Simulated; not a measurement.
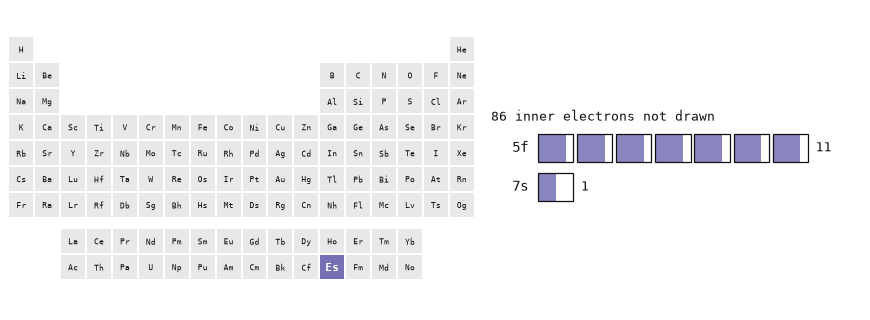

*Left, the place of einsteinium in the periodic table; right, the outer shells as the input fills them: a box for each of the 2l + 1 orbitals, shaded by the share of the shell that is filled, with the electron count at the right.*

## Es⁺: atomic calculation

Es⁺, configuration [Rn] 5f11 7s1. Level asked for: scalar-relativistic Kohn-Sham, SCAN, spin-polarised, spherical densities, finite nucleus (a radial solver).

## Input file
```
Z 99
configuration [Rn] 5f11 7s1
relativity scalar-relativistic
functional scan,scan
spin polarised
nucleus finite rms 5.8505 fm
c 137.035999084
```

Energies in input and log are in hartree, lengths in bohr (the nuclear radius in fm).

Hardware: 1 CPU thread, shared host.

## Output
```
7s      2   0.0000          -0.85897846
Etot 10535547563576.182
Ekin -13140328566991.25
Encl -763146906.0925692
Eh 23677459950808.85
Exc -820673335.3273065
err 933061685.7223254
it 8
```

## Outcome

- outcome: not converged
- total energy: 10535547563576.1816 hartree
- kinetic energy: −13140328566991.2500 hartree
- electron–nucleus energy: −763146906.0926 hartree
- Hartree energy: 23677459950808.8516 hartree
- exchange–correlation energy: −820673335.3273 hartree
- SCF iterations: 8

## Diagnosis

The run did not meet its convergence test in 8 iterations, so its last values are not results.

The run behind this lasted 0.33 s of wall time on one thread (processor not recorded).
